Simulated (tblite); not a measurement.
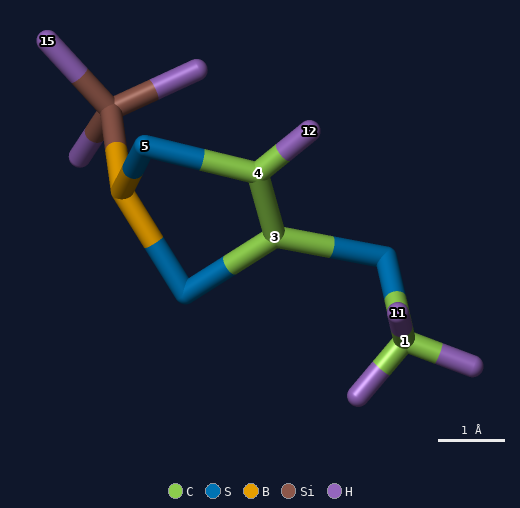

The input geometry (stick view, seen at a tilt; atoms are numbered from 1 in the order of the input). Bond lengths as drawn: B–S 1.86 to 1.88 Å, B–Si 1.94 Å, C–C 1.32 Å, C–H 1.10 to 1.11 Å, C–S 1.80 to 1.81 Å and H–Si 1.46 to 1.47 Å.

## Geometry relaxation, with input and output: C₃H₇BS₃Si (part 1 of 2)

The run: geometry relaxation of C₃H₇BS₃Si, SMILES CSC1=CSB([SiH3])S1. Method and program: GFN2-xTB geometry optimisation, gas phase (tblite 0.8.0).

It belongs to a series of runs on one base structure; here: H on C replaced by SCH3.

## Input file
```
{"job": {"kind": "relax", "xc": "GFN2-xTB", "basis": "xTB"}, "charge": 0, "multiplicity": 1}
C     -3.149200     0.000900    -0.499400
S     -1.650200    -0.762500    -1.161700
C     -0.576100     0.009900     0.070600
C     -0.252600    -0.618300     1.186700
S      0.996800     0.104100     2.263200
B      1.650100     0.938600     0.715700
Si     3.164900     0.134300    -0.199500
S      0.235300     1.572900    -0.306600
H     -4.019600    -0.328200    -1.106400
H     -3.080900     1.108300    -0.550300
H     -3.322200    -0.309100     0.553200
H     -0.617500    -1.632700     1.394900
H      3.634200     1.039700    -1.240700
H      2.740800    -1.142100    -0.798200
H      4.241900    -0.107800     0.771600
```

The first line tells a small driver script what to run in tblite; the rest is the geometry in Å.

Machine: 1 CPU thread, shared host.

Command:
```bash
OMP_NUM_THREADS=1 python <driver script> task.json out
```

## What the program printed
```
step      E/eV     max force
  0    -616.12930    1.253
  1    -616.23099    0.920
  2    -616.30543    0.541
  3    -616.33550    0.473
  4    -616.41904    0.888
  5    -616.47447    1.011
  6    -616.57018    0.775
  7    -616.62180    0.571
  8    -616.67582    0.446
  9    -616.70211    0.449
 10    -616.74516    0.435
 11    -616.77297    0.446
 12    -616.79701    0.394
 13    -616.82081    0.476
 14    -616.84897    0.394
 15    -616.87325    0.458
 16    -616.89694    0.495
 17    -616.92772    0.533
 18    -616.97009    0.755
 19    -617.02349    0.840
 20    -617.07844    0.745
 21    -617.12462    0.574
 22    -617.16478    0.489
 23    -617.20217    0.476
 24    -617.24275    0.552
 25    -617.27962    0.435
 26    -617.30998    0.523
 27    -617.33491    0.359
 28    -617.36875    0.360
 29    -617.39009    0.408
 30    -617.41673    0.525
 31    -617.43244    0.390
 32    -617.44749    0.244
 33    -617.45947    0.247
 34    -617.47835    0.342
 35    -617.49568    0.392
 36    -617.50746    0.297
 37    -617.51695    0.216
 38    -617.52613    0.244
 39    -617.53437    0.312
 40    -617.54283    0.248
 41    -617.54987    0.205
 42    -617.55584    0.252
 43    -617.56140    0.249
 44    -617.56737    0.182
 45    -617.57214    0.182
 46    -617.57478    0.145
 47    -617.57856    0.204
 48    -617.58561    0.264
 49    -617.59402    0.306
 50    -617.60195    0.228
 51    -617.60844    0.249
 52    -617.61459    0.277
 53    -617.62359    0.270
 54    -617.63232    0.198
 55    -617.63786    0.137
 56    -617.64029    0.103
 57    -617.64184    0.143
 58    -617.64336    0.121
 59    -617.64508    0.083
 60    -617.64594    0.071
 61    -617.64650    0.063
 62    -617.64705    0.063
 63    -617.64758    0.062
 64    -617.64801    0.046
 65    -617.64826    0.034
 66    -617.64839    0.026
 67    -617.64848    0.026
 68    -617.64856    0.022
 69    -617.64861    0.020
 70    -617.64867    0.019
 71    -617.64875    0.022
 72    -617.64885    0.023
 73    -617.64895    0.022
 74    -617.64901    0.020
 75    -617.64906    0.018
 76    -617.64914    0.025
 77    -617.64928    0.032
 78    -617.64952    0.040
 79    -617.64987    0.058
 80    -617.65030    0.070
 81    -617.65091    0.076
 82    -617.65190    0.096
 83    -617.65354    0.134
 84    -617.65577    0.172
 85    -617.65417    0.370
 86    -617.65940    0.090
 87    -617.66056    0.076
 88    -617.66180    0.185
 89    -617.66284    0.119
 90    -617.66473    0.082
 91    -617.66593    0.067
 92    -617.66670    0.046
 93    -617.66685    0.068
 94    -617.66709    0.036
 95    -617.66726    0.037
 96    -617.66752    0.035
 97    -617.66777    0.033
 98    -617.66798    0.029
 99    -617.66812    0.032
100    -617.66827    0.038
101    -617.66848    0.049
102    -617.66884    0.040
103    -617.66933    0.059
104    -617.66975    0.060
105    -617.67012    0.081
106    -617.67054    0.054
107    -617.67133    0.061
108    -617.67250    0.105
109    -617.67411    0.156
110    -617.67617    0.165
111    -617.67884    0.130
112    -617.68207    0.127
113    -617.68555    0.155
114    -617.68815    0.231
115    -617.69066    0.169
116    -617.68760    0.384
117    -617.69143    0.184
118    -617.69317    0.077
119    -617.69375    0.056
120    -617.69435    0.051
121    -617.69544    0.099
122    -617.69625    0.101
123    -617.69726    0.107
124    -617.69812    0.069
125    -617.69857    0.055
126    -617.69881    0.045
127    -617.69901    0.036
128    -617.69914    0.027
129    -617.69927    0.028
130    -617.69945    0.031
131    -617.69970    0.033
132    -617.69995    0.030
133    -617.70015    0.039
134    -617.70030    0.040
135    -617.70045    0.045
136    -617.70060    0.028
137    -617.70075    0.019
138    -617.70078    0.017
139    -617.70083    0.013
140    -617.70087    0.014
141    -617.70091    0.016
142    -617.70095    0.019
143    -617.70101    0.029
144    -617.70109    0.036
145    -617.70119    0.035
146    -617.70128    0.023
147    -617.70135    0.013
148    -617.70140    0.010
```

## Trajectory as extended XYZ (Å, eV, eV/Å), 15 of the 149 frames kept, from step=0 to step=148
```
15
Properties=species:S:1:pos:R:3:forces:R:3 step=0 energy=-616.12930
C    -3.1492    0.0009   -0.4994   -1.1810   0.3690   0.1980
S    -1.6502   -0.7625   -1.1617    0.3200   0.6510   0.8430
C    -0.5761    0.0099    0.0706   -0.2870   0.0190  -0.7600
C    -0.2526   -0.6183    1.1867    0.1040  -0.5880   0.5940
S     0.9968    0.1041    2.2632   -0.2800  -0.5010  -1.0220
B     1.6501    0.9386    0.7157   -0.8540   0.1020   0.3710
Si    3.1649    0.1343   -0.1995    0.6350   0.4770   0.2980
S     0.2353    1.5729   -0.3066    0.2200  -0.7210  -0.0240
H    -4.0196   -0.3282   -1.1064    0.6540   0.1700   0.3120
H    -3.0809    1.1083   -0.5503    0.0770  -0.7300  -0.0250
H    -3.3222   -0.3091    0.5532    0.2410   0.1360  -0.6830
H    -0.6175   -1.6327    1.3949    0.1800   0.7330   0.2350
H     3.6342    1.0397   -1.2407    0.1550  -0.0720  -0.2200
H     2.7408   -1.1421   -0.7982   -0.0270   0.0950   0.0610
H     4.2419   -0.1078    0.7716    0.0420  -0.1400  -0.1780
15
Properties=species:S:1:pos:R:3:forces:R:3 step=11 energy=-616.77297
C    -3.2667    0.0421   -0.4925   -0.1340   0.0200   0.0260
S    -1.7603   -0.7232   -1.1425   -0.0630   0.0410   0.2100
C    -0.6326   -0.0962    0.0564    0.2640   0.0910  -0.0670
C    -0.3150   -0.6895    1.2121   -0.0190  -0.0650  -0.1150
S     1.1344   -0.1637    2.0301   -0.2480  -0.2400   0.2820
B     1.6904    0.9537    0.7291   -0.0510  -0.1480  -0.0920
Si    3.3505    0.3793   -0.1088   -0.0750  -0.0690  -0.0420
S     0.3847    1.2579   -0.4618   -0.1130  -0.0340  -0.2460
H    -4.0753   -0.3069   -1.1135   -0.2370  -0.0390  -0.1280
H    -3.1891    1.1195   -0.5427    0.0500   0.1620  -0.0750
H    -3.4144   -0.2734    0.5303   -0.0480  -0.0910   0.1770
H    -0.8316   -1.5514    1.6022    0.0410   0.1370   0.0830
H     3.7718    1.0572   -1.3191    0.2280   0.2670  -0.0430
H     2.7557   -0.8661   -0.6436    0.0890  -0.1750  -0.1230
H     4.3933   -0.1313    0.7575    0.3140   0.1430   0.1530
15
Properties=species:S:1:pos:R:3:forces:R:3 step=21 energy=-617.12462
C    -3.4801    0.0974   -0.4230   -0.1460   0.0380  -0.0390
S    -2.0325   -0.7878   -1.0429    0.3870   0.0290  -0.0480
C    -0.7117   -0.1927   -0.0236    0.3380  -0.0620   0.1010
C    -0.4313   -0.7215    1.1744   -0.1080   0.0820   0.2730
S     1.0695   -0.3325    1.9644    0.0200  -0.1360   0.1450
B     1.7671    0.6020    0.6092   -0.1810   0.0970  -0.2380
Si    3.5717    0.4001   -0.1021    0.1720  -0.0600  -0.0140
S     0.5573    0.8735   -0.6847   -0.5030  -0.1450  -0.2350
H    -4.2748   -0.2309   -1.0820   -0.1890  -0.0030   0.0170
H    -3.3348    1.1637   -0.5445    0.0240   0.0940   0.1360
H    -3.7026   -0.1838    0.6023    0.0670   0.0870  -0.0090
H    -1.0620   -1.3856    1.7391   -0.1130  -0.0090  -0.1450
H     4.1110    1.3397   -1.0799   -0.2540   0.0930  -0.2210
H     3.2120   -0.8877   -0.7713    0.5000   0.1240  -0.0200
H     4.7370    0.2541    0.7578   -0.0130  -0.2280   0.2970
15
Properties=species:S:1:pos:R:3:forces:R:3 step=32 energy=-617.44749
C    -3.5989    0.1672   -0.3723    0.0870  -0.0390  -0.0130
S    -2.1776   -0.7853   -0.9977   -0.0040  -0.0810  -0.2220
C    -0.7785   -0.2933   -0.0351   -0.0790  -0.0560  -0.0410
C    -0.5347   -0.7087    1.2147    0.1660   0.1700  -0.0410
S     1.0512   -0.3768    1.8642    0.1080  -0.2080   0.0630
B     1.7996    0.2775    0.3550   -0.1980  -0.0100   0.0830
Si    3.7281    0.3948   -0.1056   -0.0400  -0.0660  -0.0380
S     0.5315    0.5174   -0.8925    0.1390  -0.1160  -0.1480
H    -4.4217   -0.1386   -1.0161    0.0400   0.0500   0.1160
H    -3.4088    1.2298   -0.4926   -0.0100  -0.0400   0.1090
H    -3.7960   -0.1119    0.6583   -0.0240   0.1310  -0.0090
H    -1.2358   -1.2566    1.8229    0.1250   0.1210   0.0130
H     4.0363    1.5391   -0.9765   -0.0240  -0.0200   0.0880
H     4.0651   -0.8055   -0.8977   -0.0770   0.0480  -0.0120
H     4.7358    0.3589    0.9645   -0.2080   0.1170   0.0510
15
Properties=species:S:1:pos:R:3:forces:R:3 step=42 energy=-617.55584
C    -3.6099    0.2100   -0.3197    0.2370  -0.0850   0.0060
S    -2.2354   -0.7722   -1.0394   -0.1800   0.0020   0.0040
C    -0.7702   -0.4064   -0.1151   -0.0310   0.0970  -0.0750
C    -0.5268   -0.6831    1.1739   -0.0110  -0.0250  -0.1030
S     1.0988   -0.4981    1.7641   -0.0200   0.1010   0.0070
B     1.8184    0.0468    0.2119   -0.0730  -0.0500   0.0360
Si    3.7247    0.3848   -0.1094    0.1100  -0.1010  -0.0390
S     0.5921    0.1820   -1.0742   -0.0830  -0.0940  -0.0250
H    -4.4760   -0.0625   -0.9219    0.1380   0.0720   0.0860
H    -3.3837    1.2672   -0.4274   -0.0420  -0.0490   0.0370
H    -3.7769   -0.0601    0.7192    0.0630   0.0170  -0.0420
H    -1.2549   -1.0414    1.8756   -0.0680  -0.0470   0.0190
H     3.9513    1.6200   -0.8585    0.0090   0.1080  -0.0450
H     4.3519   -0.6795   -0.9198   -0.0760   0.0760   0.1200
H     4.4922    0.5005    1.1339    0.0280  -0.0220   0.0140
15
Properties=species:S:1:pos:R:3:forces:R:3 step=53 energy=-617.62359
C    -3.4960    0.2329   -0.2353    0.0220  -0.0190   0.0010
S    -2.2991   -0.8281   -1.1194   -0.0210   0.1420   0.0940
C    -0.7917   -0.5372   -0.2485    0.1170   0.0200  -0.0670
C    -0.5877   -0.6645    1.0706   -0.0630  -0.0440  -0.0720
S     1.0161   -0.3955    1.6851   -0.0710  -0.0280   0.1060
B     1.7839   -0.0815    0.1023    0.1690   0.1930   0.0810
Si    3.6758    0.4226   -0.0854    0.0630  -0.0620   0.0190
S     0.6184   -0.1268   -1.2349   -0.2410  -0.0720  -0.0980
H    -4.4337    0.0493   -0.7533   -0.0080   0.0370   0.1110
H    -3.2325    1.2869   -0.3141    0.1020  -0.1620  -0.0600
H    -3.5678   -0.0628    0.8079   -0.0150  -0.0260  -0.0730
H    -1.3364   -0.9424    1.7895   -0.0400   0.0290  -0.0180
H     3.8658    1.7052   -0.7802   -0.0180  -0.0680   0.0240
H     4.4482   -0.5908   -0.8129    0.0090   0.0130  -0.0650
H     4.3322    0.5406    1.2216   -0.0040   0.0470   0.0170
15
Properties=species:S:1:pos:R:3:forces:R:3 step=63 energy=-617.64758
C    -3.4439    0.2186   -0.2057   -0.0030  -0.0020  -0.0130
S    -2.3126   -0.8507   -1.1523    0.0040  -0.0130   0.0050
C    -0.7927   -0.5698   -0.2998   -0.0140  -0.0170   0.0060
C    -0.6246   -0.6648    1.0269   -0.0240   0.0480  -0.0310
S     0.9486   -0.3236    1.6819   -0.0120  -0.0350   0.0360
B     1.7555   -0.0304    0.1123    0.0170  -0.0030  -0.0300
Si    3.6616    0.4192   -0.0636    0.0110   0.0360  -0.0380
S     0.6242   -0.1719   -1.2656   -0.0160   0.0010   0.0310
H    -4.4196    0.0982   -0.6656    0.0130  -0.0060  -0.0090
H    -3.1170    1.2502   -0.2944    0.0060  -0.0060   0.0360
H    -3.4839   -0.0931    0.8328    0.0100   0.0020  -0.0120
H    -1.3953   -0.9271    1.7283   -0.0040   0.0110  -0.0020
H     3.8567    1.6941   -0.7685    0.0120  -0.0200   0.0050
H     4.4153   -0.5948   -0.8108   -0.0080  -0.0010  -0.0100
H     4.3235    0.5540    1.2373    0.0050   0.0040   0.0260
```

Cost: the GFN2-xTB geometry optimisation behind this (15 atoms in its input) needed 1.4 s (wall time) on one thread of Arm Neoverse V1, with a peak memory of 0.18 GiB. The machine was shared with other jobs, which can slow a run.
